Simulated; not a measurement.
# Where in k electrons pass: Σ5(210) grain boundary in fcc Cu

Electrons pass Σ5(210) grain boundary in fcc Cu along the stacking direction (PBE). Each point is one wave vector in the plane, which is kept on the way through; one spin is counted, at the Fermi level. The mesh has 20 × 20 points.

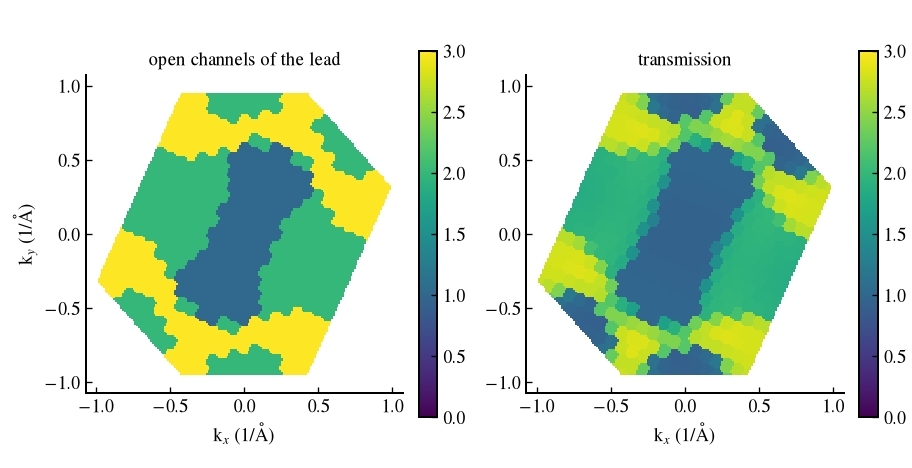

Averaged over the zone the lead offers 2.14 channels a cell and 1.8 pass, 86 %.

Values given without a source come from calculations.

The run (SCF and transmission, PBE, Cu, 53 atoms, k-mesh 8×8×1, cutoff 420 eV) took 15 min on 4 threads of Intel Xeon Platinum 8488C (Sapphire Rapids), shared host.
